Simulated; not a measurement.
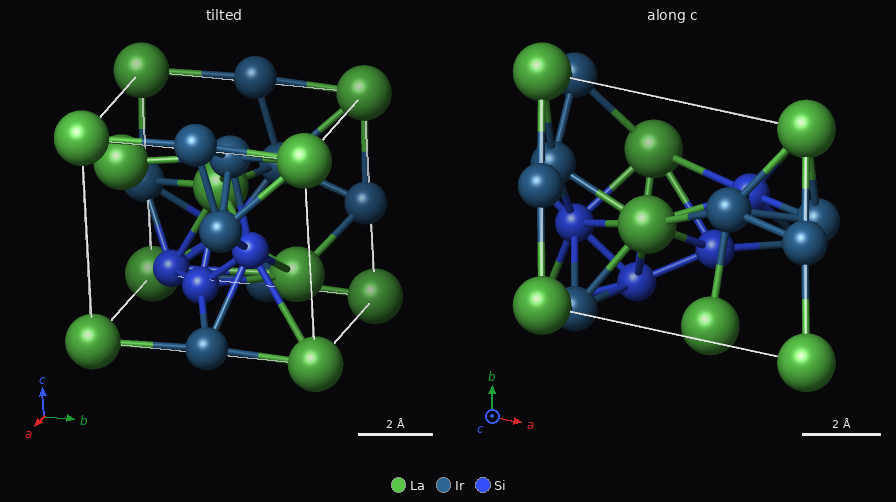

We look at a ball-and-stick model of the crystal slightly off an axis and along the c axis. Lines trace the edges of the simulation cell.

The cell is given by a = 7.155 Å, b = 6.108 Å, c = 6.265 Å, α = 99.04°, β = 77.50°, γ = 103.77°.

Bond cut-offs: Ir–Ir up to 2.59 Å, Ir–La up to 3.23 Å, Ir–Si up to 3.06 Å, La–Si up to 3.57 Å, Si–Si up to 2.58 Å (cut-off distances).

> Formula?

LaSiIr. The cell holds 4 La, 4 Si, 4 Ir, counting shared atoms by their share.

> Is this a crystalline arrangement?

No. The atoms show no order inside the cell (space group P1); it is a periodic model of a disordered solid.

Note that this is a made-up disordered cell, and that it hasn't been relaxed. It was run through an electronic-structure code as a DFT input.

At this level of theory the cell isn't at rest (force components up to 2.7 eV/Å), so its distances can differ from those at equilibrium, the more so the softer the solid.

Timing: the run behind this (12 atoms in its input) took 1.8 min of wall time on 2 threads (processor not recorded). The program was a development build.
